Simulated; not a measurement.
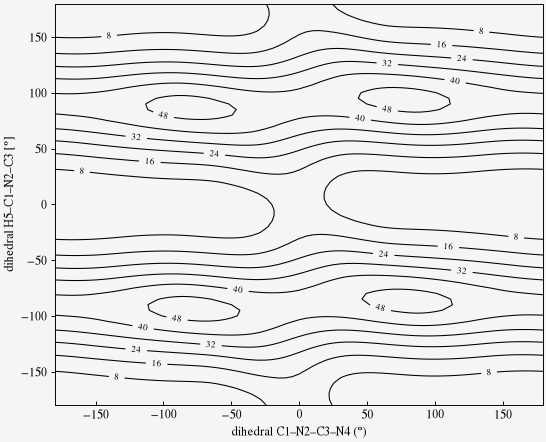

Energy landscape of C2H4N2, SMILES C=NC=N. Coordinates scanned: (1) dihedral C1–N2–C3–N4; (2) dihedral H5–C1–N2–C3. Nothing is relaxed (all other coordinates rigid). The scan uses a 12 × 12 grid; 91 points were computed and 53 follow by symmetry. Energies: kcal/mol, counted from the relaxed molecule at the same level. The dihedral twists a double bond; near 90° a spin-restricted reference is unreliable. Computed with RKS PBE-D4/def2-TZVP.

Drawn: contour lines labelled in kcal/mol. Between grid points the surface is interpolated. 

**Where are the wells?**

The lowest grid point is at dihedral C1–N2–C3–N4 = −180°, dihedral H5–C1–N2–C3 = 0°, 0.0 kcal/mol from the relaxed molecule at the same level. There is a further well near dihedral C1–N2–C3–N4 = −180°, dihedral H5–C1–N2–C3 = −180° (0.6 kcal/mol above the lowest at that grid point). The highest grid point, dihedral C1–N2–C3–N4 = −90°, dihedral H5–C1–N2–C3 = 90°, lies 50.8 kcal/mol above the lowest. Round the minimum the two coordinates are weakly coupled (coupling 0.14 in units of the two stiffnesses).

Each point was launched as `dft run input.yaml --threads 1 --pin off --max-ram 2560MiB --backend cpu --events-out ev --progress --plain --runs-dir out`. The whole map (91 points run) took 6.1 min on 1 thread of Arm Neoverse V1 (shared host).
